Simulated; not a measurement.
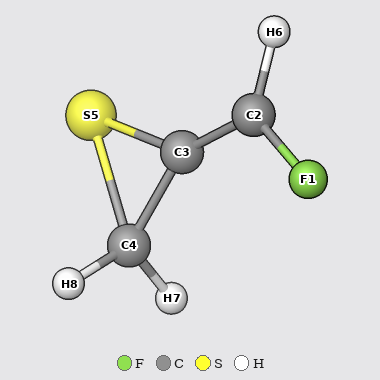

The system is C₃H₃FS (SMILES FC=C1CS1) with the probe Li+; the picture shows it without the atoms that are moved over the map. The probe is moved over the molecule's main plane. Coordinates scanned: (1) x of the probe's Li atom; (2) y of the probe's Li atom. Nothing is relaxed (molecule and probe rigid). Grid: 13 × 11 points. At 34 points there is no value (left out of the scan, as a rule where atoms come close). Points are written as (first, second). Energies are in kJ/mol, from the lowest grid point. Energies and slopes of some neighbouring points disagree (a jump in structure or state, or too coarse a mesh). These are results of RKS B3LYP-D4/def2-SVP, not measurements.

Range: x of the probe's Li atom from −5.4 to 5.4 Å; y of the probe's Li atom from −4.5 to 4.5 Å.

Q: What will the energy surface look like?

A: The lowest grid point is at (3.6 Å, −0.9 Å) [nearest 1 F at 1.64 Å]. The highest grid point, (−0.9 Å, −2.7 Å) [nearest 2 H at 1.44 Å], lies 197 kJ/mol above the lowest.

| y of the probe's Li atom ↓, x of the probe's Li atom → | −5.4 | −4.5 | −3.6 | −2.7 | −1.8 | −0.9 | 0.0 | 0.9 | 1.8 | 2.7 | 3.6 | 4.5 | 5.4 |
| --- | --- | --- | --- | --- | --- | --- | --- | --- | --- | --- | --- | --- | --- |
| 4.5 | 112 | 107 | 102 | 97 | 97 | 102 | 108 | 112 | 115 | 117 | 118 | 118 | 118 |
| 3.6 | 106 | 95 | 79 | 68 | 68 | 76 | 88 | 104 | 107 | 106 | 111 | 114 | 115 |
| 2.7 | 97 | 75 | 52 | 46 | 65 | 66 | 88 | – | – | 102 | 94 | 103 | 110 |
| 1.8 | 89 | 59 | 51 | – | – | – | – | – | – | 107 | 65 | 84 | 100 |
| 0.9 | 85 | 53 | – | – | – | – | – | – | – | – | 22 | 57 | 89 |
| 0.0 | 88 | 60 | – | – | – | – | – | – | – | – | 30 | 38 | 82 |
| −0.9 | 97 | 70 | 55 | – | – | – | – | – | – | – | 0 | 42 | 83 |
| −1.8 | 108 | 91 | 77 | 98 | – | – | – | 34 | 32 | 3 | 22 | 64 | 91 |
| −2.7 | 116 | 108 | 93 | 89 | 138 | 197 | 84 | 54 | 37 | 44 | 65 | 86 | 100 |
| −3.6 | 121 | 118 | 113 | 103 | 101 | 99 | 86 | 85 | 84 | 87 | 94 | 101 | 107 |
| −4.5 | 123 | 123 | 122 | 119 | 115 | 112 | 111 | 109 | 108 | 107 | 108 | 110 | 112 |

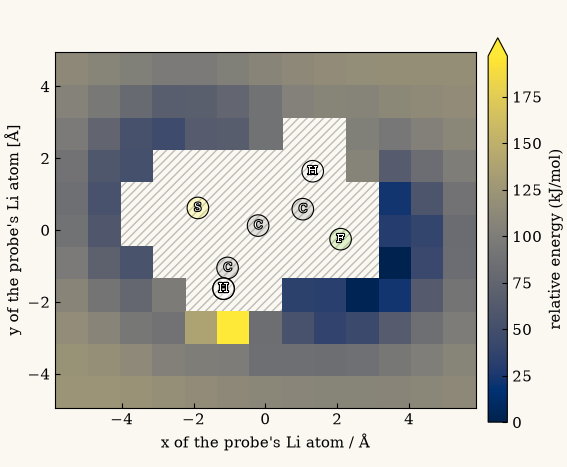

In the figure: one coloured cell a grid point, labelled circles for the molecule's atoms, projected on the plane, one colour for all values above the top of the scale, hatched blanks where no value was computed.

Each point was launched as `dft run input.yaml --threads 1 --pin off --max-ram 2560MiB --backend cpu --events-out ev --progress --plain --runs-dir out`. The whole map (109 points run) took 8.3 min on 1 thread of Arm Neoverse V2, on a shared host.
